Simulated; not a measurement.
# Transmission over the surface Brillouin zone: Rh(111) / 1 x (1 Pt(111), 1 Rh(111)) / Rh(111)

Electrons pass Rh(111) / 1 x (1 Pt(111), 1 Rh(111)) / Rh(111) along the stacking direction (PBE). Each point is one wave vector in the plane, which is kept on the way through; one spin is counted, at 0.01 eV from the Fermi level. The mesh has 32 × 32 points. All parts share one lattice in the plane, so those that would have another are stretched or squeezed there. The atoms stand where they were built, without relaxation. Spin–orbit coupling is left out.

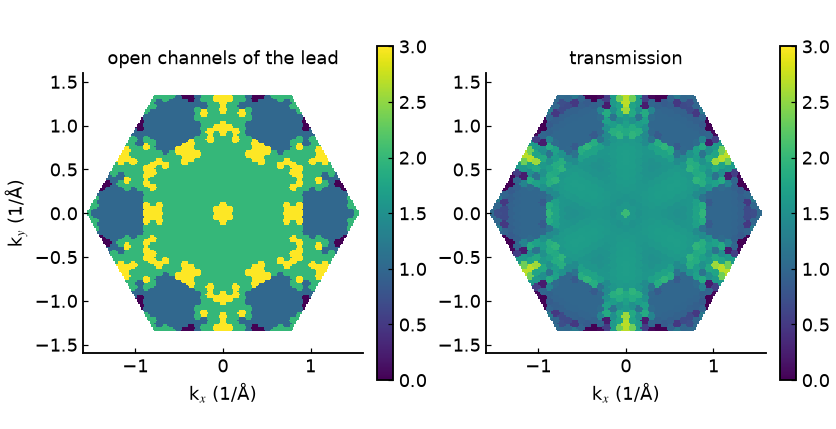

Averaged over the zone the lead offers 1.79 channels a cell and 1.4 pass, 75 %.

Values given without a source come from calculations.

Cost of the run (SCF and transmission, PBE, PtRh8, 9 atoms, k-mesh 16×16×2, cutoff 420 eV): 2.1 min of wall time on 4 threads of Arm Neoverse V1, shared host.
